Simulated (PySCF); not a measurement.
## Atomic calculation, with input and output: Rn

System: Rn, configuration 1s2 2s2 2p6 3s2 3p6 3d10 4s2 4p6 4d10 4f14 5s2 5p6 5d10 6s2 6p5 6d1, multiplicity 3.
Method: unrestricted HF, aug-cc-pwCVTZ-DK3, spin-free X2C-1e, Gaussian nucleus (PySCF).

## Results in brief

| quantity | value |
| --- | --- |
| outcome | converged |
| total energy | −23552.8213 hartree |
| ⟨S²⟩ | 2.005 |
| ⟨L²⟩ | 7.95 |
| SCF iterations | 11 |
| hardware | 1 CPU thread, shared host |
| CPU time | 13 s (integrals apart) |

## Remarks

Radii and densities are those of the two-component orbitals, without the picture-change correction, so the innermost s shells come out slightly too small (about 1 % for 1s near Z = 40, more for heavier atoms). This is not the ground configuration of the species. ⟨L²⟩ departs from that of the intended term, so the determinant mixes terms.

## The input
```python
from pyscf import gto, scf, dft, mp, cc
import basis_set_exchange as bse
mol = gto.M(atom="Rn 0 0 0", charge=0, spin=2, symmetry="D2h",
            basis=gto.basis.parse(bse.get_basis("aug-cc-pwCVTZ-DK3", elements=["Rn"], fmt="nwchem")),
            nucmod="G")
mf = scf.UHF(mol).sfx2c1e()
mf.irrep_nelec = {'Ag': (13, 12), 'B1g': (3, 3), 'B2g': (3, 3), 'B3g': (3, 3), 'Au': (1, 1), 'B1u': (7, 6), 'B2u': (7, 7), 'B3u': (7, 7)}
mf.kernel()
```

The script is an equivalent of what the driver set up; the driver started from orbitals of its own, so the log can be shorter than this script's would be, and it computed the properties (radii, ⟨L²⟩, response) afterwards. It held the occupations shell by shell, which the script's counts by irreducible representation don't always enforce.

## Output (extracts)
```
damping factor = 0
level_shift factor = 0
DIIS = <class 'pyscf.scf.diis.CDIIS'>
diis_start_cycle = 1
diis_space = 10
diis_damp = 0
SCF conv_tol = 1e-09
SCF conv_tol_grad = None
number electrons alpha = 44  beta = 42
cycle= 1 E= -23552.8247599265  delta_E= -0.00903  |g|= 0.0336  |ddm|= 0.323
cycle= 2 E= -23552.8332709753  delta_E= -0.00851  |g|= 0.032  |ddm|= 0.894
cycle= 3 E= -23552.8427408715  delta_E= -0.00947  |g|= 0.0378  |ddm|= 1.23
cycle= 4 E= -23552.8215961115  delta_E= 0.0211  |g|= 0.015  |ddm|= 2.67
cycle= 5 E= -23552.8211953765  delta_E= 0.000401  |g|= 0.00982  |ddm|= 0.62
cycle= 6 E= -23552.8212817239  delta_E= -8.63e-05  |g|= 0.00645  |ddm|= 0.15
cycle= 7 E= -23552.8213393147  delta_E= -5.76e-05  |g|= 0.0012  |ddm|= 0.183
cycle= 8 E= -23552.8213320166  delta_E= 7.3e-06  |g|= 0.000494  |ddm|= 0.0439
cycle= 9 E= -23552.8213321675  delta_E= -1.51e-07  |g|= 7.14e-05  |ddm|= 0.00485
cycle= 10 E= -23552.8213321761  delta_E= -8.59e-09  |g|= 1.66e-05  |ddm|= 0.00461
cycle= 11 E= -23552.8213321756  delta_E= 5.82e-10  |g|= 8.93e-06  |ddm|= 0.000642
converged SCF energy = -23552.8213321756  <S^2> = 2.005309  2S+1 = 3.0035373
```

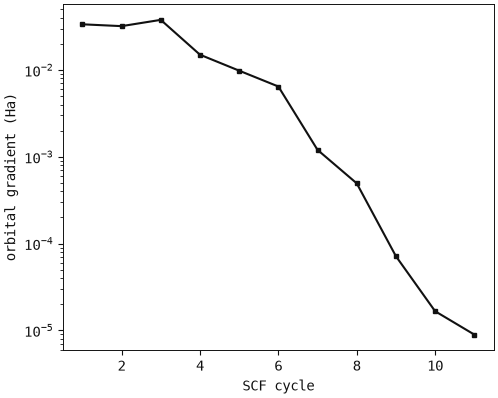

*Convergence: orbital gradient against the SCF cycle.*

The residual falls almost steadily, with no more than small rises or pauses. It goes from 0.034 to 8.9×10⁻⁶ in 11 steps.

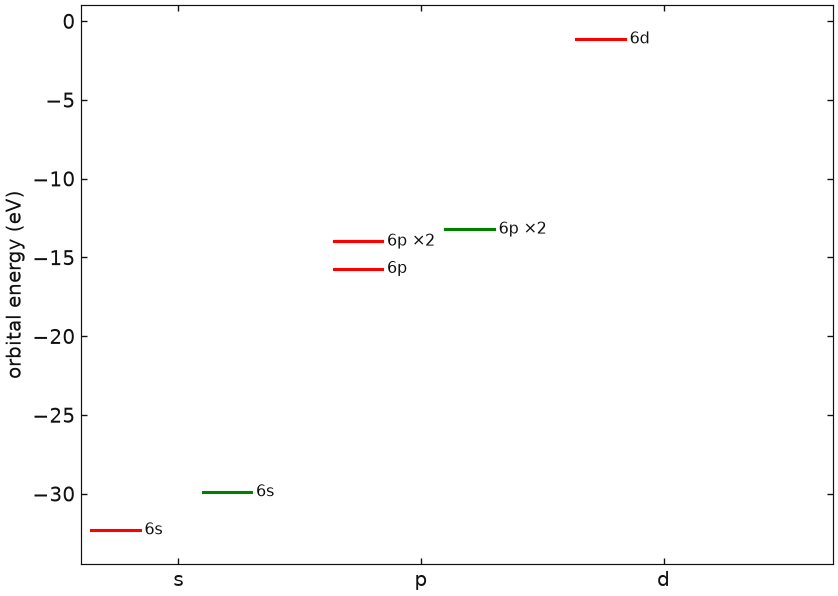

*Orbital energies of the mean field, from the top down to −32.3 eV, by angular momentum, α spin at the left of each column and β at the right; ×n counts the orbitals under one label. Empty levels that the record names by l alone aren't drawn.*

The highest filled orbital is 6d α at −1.15 eV, the lowest empty one p β at −3.37 eV.

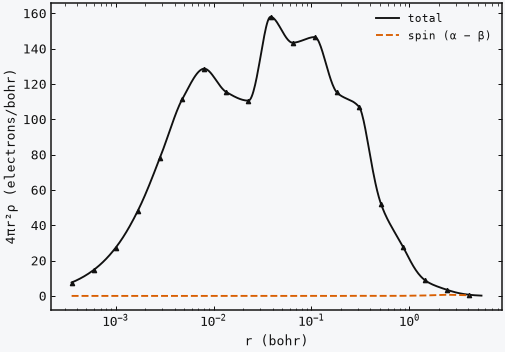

*Spherically averaged radial density 4πr²ρ of the mean field and its spin part; markers are the stored points, which are sparse, and the line is a monotone interpolation between them.*

The largest stored value is 158 electrons/bohr at r = 0.038 bohr. Root-mean-square radii of the shells: 5s 0.821, 5p 0.924, 5d 1.15, 6s 2.01, 6p 2.55, 6d 4.40 bohr.
